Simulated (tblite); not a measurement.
**Geometry relaxation of C4H3F5O (part 1 of 2)**

The run: geometry relaxation of C4H3F5O. Method and program: GFN2-xTB geometry optimisation, gas phase (tblite 0.8.0).

It belongs to a series of runs on one base structure; here: constitutional isomer.

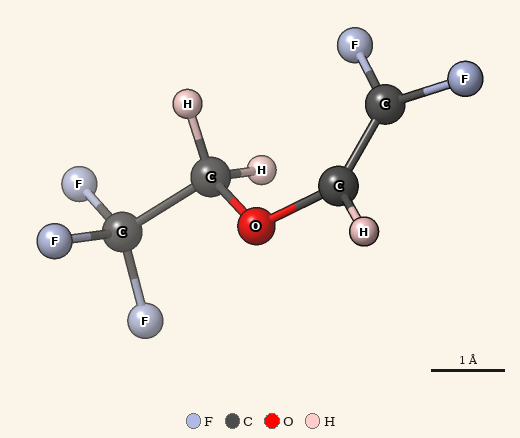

*The structure as given in the input (ball-and-stick view, seen at a tilt).*

Bond lengths as drawn: C–C 1.33 to 1.52 Å, C–F 1.34 to 1.36 Å, C–H 1.09 to 1.11 Å and C–O 1.37 to 1.43 Å.

Input file
```
{"job": {"kind": "relax", "xc": "GFN2-xTB", "basis": "xTB"}, "charge": 0, "multiplicity": 1}
F      1.999800     0.930700     0.978800
C      2.301200    -0.126600     0.204500
F      3.612500    -0.464900     0.044500
C      1.361600    -0.864300    -0.388800
O     -0.002100    -0.759500    -0.362000
C     -0.578000     0.316600     0.387200
C     -2.090800     0.300200     0.290200
F     -2.509100     0.446500    -0.976600
F     -2.617700     1.311500     1.014300
F     -2.613700    -0.853300     0.784700
H      1.639100    -1.725000    -0.992500
H     -0.214300     1.272100     0.001800
H     -0.292800     0.216500     1.453100
```

The first line tells a small driver script what to run in tblite; the rest is the geometry in Å.

Run on 1 CPU thread, shared host.

Run as:
```bash
OMP_NUM_THREADS=1 python <driver script> task.json out
```

Output
```
step      E/eV     max force
  0   -1028.22473    1.509
  1   -1028.30714    0.941
  2   -1028.36712    0.518
  3   -1028.38473    0.393
  4   -1028.39510    0.191
  5   -1028.39783    0.126
  6   -1028.39905    0.102
  7   -1028.39966    0.098
  8   -1028.40029    0.080
  9   -1028.40110    0.081
 10   -1028.40146    0.065
 11   -1028.40191    0.052
 12   -1028.40221    0.046
 13   -1028.40248    0.051
 14   -1028.40278    0.057
 15   -1028.40316    0.055
 16   -1028.40357    0.065
 17   -1028.40394    0.061
 18   -1028.40423    0.046
 19   -1028.40446    0.038
 20   -1028.40465    0.036
 21   -1028.40480    0.036
 22   -1028.40495    0.045
 23   -1028.40510    0.047
 24   -1028.40523    0.031
 25   -1028.40531    0.021
 26   -1028.40536    0.015
 27   -1028.40539    0.015
 28   -1028.40542    0.013
 29   -1028.40544    0.010
```

Trajectory as extended XYZ (Å, eV, eV/Å), 30 frames, from step=0 to step=29
```
13
Properties=species:S:1:pos:R:3:forces:R:3 step=0 energy=-1028.22473
F     1.9998    0.9307    0.9788    1.0340  -0.2090  -0.1320
C     2.3012   -0.1266    0.2045   -0.2610  -0.6860  -0.4280
F     3.6125   -0.4649    0.0445   -1.1470   0.8450   0.4980
C     1.3616   -0.8643   -0.3888   -0.4090  -0.2490  -0.0830
O    -0.0021   -0.7595   -0.3620    0.1910   0.4380   0.2330
C    -0.5780    0.3166    0.3872    0.8880  -0.3890   0.2480
C    -2.0908    0.3002    0.2902   -0.3770  -0.4970   0.0260
F    -2.5091    0.4465   -0.9766   -0.0580  -0.1120   0.5020
F    -2.6177    1.3115    1.0143    0.1820  -0.4290  -0.3360
F    -2.6137   -0.8533    0.7847    0.1870   0.7750  -0.4180
H     1.6391   -1.7250   -0.9925    0.0640   0.2430   0.1380
H    -0.2143    1.2721    0.0018   -0.0850   0.1720  -0.0060
H    -0.2928    0.2165    1.4531   -0.2090   0.1000  -0.2410
13
Properties=species:S:1:pos:R:3:forces:R:3 step=1 energy=-1028.30714
F     2.0146    0.9277    0.9769    0.8880  -0.2600  -0.1710
C     2.2974   -0.1364    0.1984   -0.4590  -0.2690  -0.1480
F     3.5961   -0.4528    0.0516   -0.6090   0.6080   0.3650
C     1.3558   -0.8678   -0.3900   -0.2630  -0.1940  -0.0570
O     0.0007   -0.7533   -0.3586   -0.0020   0.1650   0.0750
C    -0.5653    0.3110    0.3908    0.2770  -0.0150  -0.0080
C    -2.0962    0.2931    0.2905    0.3220  -0.1840   0.0000
F    -2.5100    0.4449   -0.9695   -0.1120  -0.0900   0.1840
F    -2.6151    1.3054    1.0095    0.1000  -0.2190  -0.1720
F    -2.6110   -0.8422    0.7788   -0.0420   0.2290  -0.1920
H     1.6400   -1.7215   -0.9905    0.0570   0.0800   0.0250
H    -0.2155    1.2746    0.0017   -0.0800   0.0870   0.0500
H    -0.2958    0.2179    1.4497   -0.0770   0.0620   0.0490
13
Properties=species:S:1:pos:R:3:forces:R:3 step=2 energy=-1028.36712
F     2.0459    0.9191    0.9713    0.4900  -0.0710  -0.0430
C     2.2829   -0.1481    0.1917   -0.3680   0.1360   0.1300
F     3.5720   -0.4306    0.0649    0.0720   0.2260   0.1370
C     1.3459   -0.8748   -0.3921   -0.1480  -0.1400  -0.0490
O     0.0017   -0.7460   -0.3551   -0.3120  -0.1580  -0.1390
C    -0.5522    0.3083    0.3920   -0.1520   0.2350  -0.0460
C    -2.0893    0.2850    0.2907    0.4810   0.1680  -0.0960
F    -2.5135    0.4417   -0.9613   -0.0580  -0.0690  -0.1000
F    -2.6112    1.2966    1.0026    0.0940  -0.0040   0.0030
F    -2.6111   -0.8312    0.7709   -0.1570  -0.3180   0.0470
H     1.6420   -1.7178   -0.9890    0.0410  -0.1370  -0.1200
H    -0.2183    1.2780    0.0031   -0.0230   0.0850   0.0640
H    -0.2992    0.2203    1.4497    0.0390   0.0450   0.2120
13
Properties=species:S:1:pos:R:3:forces:R:3 step=3 energy=-1028.38473
F     2.0636    0.9157    0.9691    0.2530   0.0910   0.0680
C     2.2731   -0.1503    0.1912   -0.1640   0.1040   0.1060
F     3.5650   -0.4197    0.0714    0.1420   0.0780   0.0380
C     1.3401   -0.8794   -0.3937   -0.0970  -0.0710  -0.0140
O    -0.0029   -0.7459   -0.3561   -0.3270  -0.1660  -0.1420
C    -0.5493    0.3105    0.3924   -0.1650   0.1590  -0.0210
C    -2.0813    0.2847    0.2891    0.1900   0.0870  -0.0530
F    -2.5153    0.4395   -0.9598    0.0100  -0.0600  -0.1300
F    -2.6082    1.2934    1.0002    0.1060   0.0450   0.0390
F    -2.6131   -0.8320    0.7688   -0.0410  -0.2460   0.0260
H     1.6432   -1.7187   -0.9904    0.0190  -0.1670  -0.1350
H    -0.2195    1.2808    0.0044    0.0180   0.1010   0.0510
H    -0.2999    0.2219    1.4524    0.0560   0.0450   0.1650
13
Properties=species:S:1:pos:R:3:forces:R:3 step=4 energy=-1028.39510
F     2.0800    0.9160    0.9696    0.0570   0.1480   0.1060
C     2.2645   -0.1509    0.1922    0.0330   0.0430   0.0590
F     3.5619   -0.4109    0.0764    0.0470  -0.0240  -0.0350
C     1.3341   -0.8837   -0.3948   -0.0890  -0.0340  -0.0040
O    -0.0121   -0.7485   -0.3592   -0.1560  -0.0680  -0.0630
C    -0.5493    0.3139    0.3929   -0.0750   0.0120   0.0090
C    -2.0748    0.2850    0.2873   -0.1110  -0.0190  -0.0060
F    -2.5159    0.4368   -0.9608    0.0670  -0.0530  -0.0840
F    -2.6038    1.2919    0.9992    0.0910   0.0490   0.0400
F    -2.6142   -0.8357    0.7672    0.0820  -0.0810  -0.0280
H     1.6444   -1.7223   -0.9937   -0.0270  -0.0900  -0.0720
H    -0.2197    1.2849    0.0061    0.0380   0.0750   0.0400
H    -0.2995    0.2239    1.4568    0.0430   0.0430   0.0380
13
Properties=species:S:1:pos:R:3:forces:R:3 step=5 energy=-1028.39783
F     2.0853    0.9185    0.9715    0.0140   0.1020   0.0730
C     2.2627   -0.1502    0.1936   -0.0190  -0.0280  -0.0020
F     3.5619   -0.4089    0.0772   -0.0150  -0.0410  -0.0470
C     1.3310   -0.8854   -0.3952    0.0020   0.0320   0.0410
O    -0.0171   -0.7503   -0.3611   -0.0550   0.0000  -0.0080
C    -0.5506    0.3150    0.3931   -0.0200  -0.0270   0.0070
C    -2.0749    0.2848    0.2867   -0.1190  -0.0360   0.0040
F    -2.5149    0.4352   -0.9625    0.0640  -0.0460  -0.0470
F    -2.6011    1.2924    0.9996    0.0570   0.0310   0.0260
F    -2.6131   -0.8382    0.7663    0.0910  -0.0250  -0.0400
H     1.6442   -1.7248   -0.9958   -0.0520  -0.0260  -0.0220
H    -0.2192    1.2873    0.0073    0.0260   0.0280   0.0410
H    -0.2986    0.2252    1.4585    0.0260   0.0360  -0.0240
13
Properties=species:S:1:pos:R:3:forces:R:3 step=6 energy=-1028.39905
F     2.0881    0.9215    0.9736    0.0060   0.0040   0.0030
C     2.2611   -0.1503    0.1942    0.0530   0.0490   0.0520
F     3.5619   -0.4090    0.0765   -0.0850  -0.0360  -0.0430
C     1.3298   -0.8855   -0.3945   -0.0730  -0.0240  -0.0100
O    -0.0206   -0.7513   -0.3622    0.0520   0.0340   0.0250
C    -0.5519    0.3153    0.3932    0.0050  -0.0200  -0.0010
C    -2.0767    0.2843    0.2864   -0.0340  -0.0200   0.0010
F    -2.5132    0.4335   -0.9643    0.0430  -0.0360  -0.0180
F    -2.5988    1.2933    1.0004    0.0190   0.0080   0.0060
F    -2.6110   -0.8402    0.7653    0.0610  -0.0110  -0.0340
H     1.6431   -1.7264   -0.9973   -0.0670   0.0380   0.0270
H    -0.2184    1.2888    0.0087    0.0080  -0.0120   0.0410
H    -0.2976    0.2265    1.4590    0.0130   0.0250  -0.0480
13
Properties=species:S:1:pos:R:3:forces:R:3 step=7 energy=-1028.39966
F     2.0893    0.9231    0.9748    0.0060  -0.0080  -0.0040
C     2.2613   -0.1493    0.1956   -0.0810  -0.0350  -0.0210
F     3.5606   -0.4098    0.0754   -0.0520  -0.0340  -0.0380
C     1.3280   -0.8859   -0.3944    0.0510   0.0620   0.0560
O    -0.0213   -0.7513   -0.3623    0.0270   0.0380   0.0280
C    -0.5526    0.3151    0.3932    0.0170  -0.0010  -0.0070
C    -2.0781    0.2838    0.2863    0.0400  -0.0020  -0.0070
F    -2.5117    0.4321   -0.9656    0.0240  -0.0270  -0.0020
F    -2.5974    1.2939    1.0009   -0.0040  -0.0130  -0.0100
F    -2.6090   -0.8415    0.7643    0.0300  -0.0150  -0.0210
H     1.6414   -1.7266   -0.9975   -0.0630   0.0430   0.0320
H    -0.2179    1.2893    0.0101   -0.0020  -0.0240   0.0330
H    -0.2969    0.2275    1.4585    0.0070   0.0150  -0.0390
13
Properties=species:S:1:pos:R:3:forces:R:3 step=8 energy=-1028.40029
F     2.0902    0.9241    0.9755    0.0060  -0.0250  -0.0150
C     2.2603   -0.1491    0.1962   -0.0520  -0.0040  -0.0010
F     3.5589   -0.4109    0.0739   -0.0350  -0.0310  -0.0320
C     1.3275   -0.8852   -0.3934    0.0160   0.0400   0.0340
O    -0.0215   -0.7506   -0.3619    0.0150   0.0240   0.0180
C    -0.5529    0.3150    0.3931    0.0160   0.0180  -0.0050
C    -2.0784    0.2834    0.2861    0.0790   0.0090  -0.0120
F    -2.5101    0.4307   -0.9666    0.0110  -0.0180   0.0060
F    -2.5965    1.2942    1.0011   -0.0170  -0.0290  -0.0230
F    -2.6070   -0.8427    0.7633    0.0090  -0.0180  -0.0100
H     1.6391   -1.7260   -0.9972   -0.0520   0.0420   0.0340
H    -0.2176    1.2892    0.0116   -0.0030  -0.0140   0.0200
H    -0.2963    0.2285    1.4574    0.0050   0.0050  -0.0120
13
Properties=species:S:1:pos:R:3:forces:R:3 step=9 energy=-1028.40110
F     2.0922    0.9252    0.9764    0.0000  -0.0180  -0.0080
C     2.2581   -0.1485    0.1976   -0.0060   0.0170   0.0090
F     3.5551   -0.4133    0.0709    0.0080  -0.0270  -0.0230
C     1.3262   -0.8837   -0.3914   -0.0250   0.0150   0.0070
O    -0.0216   -0.7492   -0.3611   -0.0260  -0.0010  -0.0030
C    -0.5528    0.3152    0.3929    0.0160   0.0340   0.0070
C    -2.0773    0.2828    0.2855    0.0800   0.0060  -0.0130
F    -2.5074    0.4279   -0.9680    0.0010  -0.0020   0.0100
F    -2.5952    1.2937    1.0008   -0.0300  -0.0470  -0.0370
F    -2.6036   -0.8449    0.7612   -0.0040  -0.0100   0.0030
H     1.6343   -1.7242   -0.9959   -0.0230   0.0210   0.0220
H    -0.2171    1.2892    0.0144    0.0040   0.0200  -0.0100
H    -0.2951    0.2302    1.4558    0.0060  -0.0080   0.0360
13
Properties=species:S:1:pos:R:3:forces:R:3 step=10 energy=-1028.40146
F     2.0934    0.9255    0.9769   -0.0040  -0.0070   0.0020
C     2.2568   -0.1481    0.1983    0.0160   0.0130   0.0030
F     3.5532   -0.4148    0.0691    0.0200  -0.0240  -0.0170
C     1.3249   -0.8828   -0.3903   -0.0350   0.0050  -0.0040
O    -0.0222   -0.7484   -0.3607   -0.0360  -0.0030  -0.0060
C    -0.5524    0.3158    0.3930    0.0170   0.0310   0.0160
C    -2.0757    0.2825    0.2850    0.0440  -0.0040  -0.0080
F    -2.5060    0.4264   -0.9685    0.0030   0.0030   0.0060
F    -2.5950    1.2927    1.0000   -0.0340  -0.0430  -0.0350
F    -2.6018   -0.8460    0.7601    0.0020  -0.0030   0.0050
H     1.6315   -1.7230   -0.9949   -0.0080   0.0070   0.0130
H    -0.2167    1.2896    0.0157    0.0090   0.0350  -0.0220
H    -0.2944    0.2310    1.4555    0.0060  -0.0120   0.0480
13
Properties=species:S:1:pos:R:3:forces:R:3 step=11 energy=-1028.40191
F     2.0950    0.9260    0.9776   -0.0030   0.0030   0.0090
C     2.2554   -0.1475    0.1992    0.0280  -0.0010  -0.0100
F     3.5510   -0.4172    0.0664    0.0190  -0.0160  -0.0080
C     1.3227   -0.8814   -0.3889   -0.0300  -0.0050  -0.0140
O    -0.0238   -0.7475   -0.3604   -0.0290   0.0060   0.0000
C    -0.5514    0.3172    0.3935    0.0130   0.0230   0.0260
C    -2.0730    0.2819    0.2842   -0.0160  -0.0130   0.0010
F    -2.5040    0.4245   -0.9691    0.0120   0.0060  -0.0050
F    -2.5954    1.2906    0.9983   -0.0400  -0.0250  -0.0220
F    -2.5992   -0.8476    0.7588    0.0160   0.0020   0.0050
H     1.6278   -1.7214   -0.9935    0.0090  -0.0100   0.0010
H    -0.2160    1.2910    0.0169    0.0150   0.0400  -0.0280
H    -0.2935    0.2318    1.4562    0.0040  -0.0110   0.0450
13
Properties=species:S:1:pos:R:3:forces:R:3 step=12 energy=-1028.40221
F     2.0959    0.9263    0.9781    0.0040   0.0010   0.0070
C     2.2548   -0.1472    0.1995    0.0210  -0.0120  -0.0190
F     3.5500   -0.4192    0.0644    0.0090  -0.0070  -0.0010
C     1.3210   -0.8804   -0.3882   -0.0120  -0.0080  -0.0160
O    -0.0254   -0.7466   -0.3601   -0.0100   0.0180   0.0090
C    -0.5506    0.3186    0.3944    0.0030   0.0170   0.0270
C    -2.0714    0.2813    0.2837   -0.0450  -0.0090   0.0070
F    -2.5024    0.4234   -0.9696    0.0200   0.0030  -0.0140
F    -2.5965    1.2886    0.9968   -0.0450  -0.0050  -0.0060
F    -2.5973   -0.8486    0.7580    0.0240  -0.0020   0.0040
H     1.6255   -1.7205   -0.9925    0.0160  -0.0180  -0.0050
H    -0.2153    1.2926    0.0171    0.0140   0.0280  -0.0200
H    -0.2927    0.2321    1.4574    0.0030  -0.0050   0.0280
13
Properties=species:S:1:pos:R:3:forces:R:3 step=13 energy=-1028.40248
F     2.0966    0.9263    0.9786    0.0140  -0.0100  -0.0020
C     2.2546   -0.1472    0.1993    0.0050  -0.0160  -0.0210
F     3.5495   -0.4212    0.0627   -0.0030   0.0010   0.0040
C     1.3194   -0.8796   -0.3878    0.0090  -0.0090  -0.0130
O    -0.0268   -0.7455   -0.3596    0.0110   0.0270   0.0180
C    -0.5498    0.3203    0.3956   -0.0100   0.0140   0.0200
C    -2.0705    0.2807    0.2834   -0.0490   0.0030   0.0100
F    -2.5007    0.4226   -0.9703    0.0240  -0.0030  -0.0180
F    -2.5987    1.2868    0.9952   -0.0490   0.0120   0.0070
F    -2.5953   -0.8495    0.7575    0.0260  -0.0110   0.0010
H     1.6238   -1.7199   -0.9916    0.0150  -0.0210  -0.0090
H    -0.2144    1.2945    0.0168    0.0070   0.0080  -0.0030
H    -0.2921    0.2321    1.4592   -0.0010   0.0050   0.0060
13
Properties=species:S:1:pos:R:3:forces:R:3 step=14 energy=-1028.40278
F     2.0974    0.9260    0.9790    0.0210  -0.0210  -0.0120
C     2.2546   -0.1474    0.1987   -0.0080  -0.0160  -0.0180
F     3.5492   -0.4232    0.0610   -0.0090   0.0070   0.0080
C     1.3180   -0.8790   -0.3877    0.0250  -0.0080  -0.0090
O    -0.0280   -0.7439   -0.3587    0.0250   0.0280   0.0200
C    -0.5492    0.3224    0.3973   -0.0200   0.0120   0.0090
C    -2.0704    0.2803    0.2833   -0.0320   0.0170   0.0110
F    -2.4987    0.4219   -0.9712    0.0250  -0.0100  -0.0140
F    -2.6021    1.2851    0.9937   -0.0510   0.0210   0.0140
F    -2.5929   -0.8508    0.7572    0.0220  -0.0180  -0.0030
H     1.6225   -1.7198   -0.9909    0.0090  -0.0190  -0.0110
H    -0.2135    1.2965    0.0164   -0.0020  -0.0120   0.0180
H    -0.2914    0.2322    1.4612   -0.0050   0.0180  -0.0140
13
Properties=species:S:1:pos:R:3:forces:R:3 step=15 energy=-1028.40316
F     2.0990    0.9252    0.9793    0.0260  -0.0280  -0.0210
C     2.2546   -0.1479    0.1976   -0.0150  -0.0120  -0.0100
F     3.5485   -0.4258    0.0589   -0.0060   0.0100   0.0100
C     1.3165   -0.8783   -0.3879    0.0340  -0.0060  -0.0030
O    -0.0292   -0.7412   -0.3573    0.0300   0.0190   0.0150
C    -0.5489    0.3255    0.3996   -0.0250   0.0070  -0.0050
C    -2.0708    0.2802    0.2833   -0.0010   0.0300   0.0110
F    -2.4953    0.4205   -0.9728    0.0200  -0.0170  -0.0040
F    -2.6076    1.2832    0.9920   -0.0490   0.0200   0.0150
F    -2.5892   -0.8528    0.7566    0.0130  -0.0170  -0.0080
H     1.6210   -1.7201   -0.9902   -0.0010  -0.0130  -0.0130
H    -0.2122    1.2990    0.0163   -0.0140  -0.0260   0.0420
H    -0.2907    0.2328    1.4637   -0.0100   0.0340  -0.0300
```

Run time: the GFN2-xTB geometry optimisation behind this (13 atoms in its input) took 0.28 s of wall time on one thread of Arm Neoverse N1, with a peak memory of 0.18 GiB. The machine was shared with other jobs, which can slow a run.
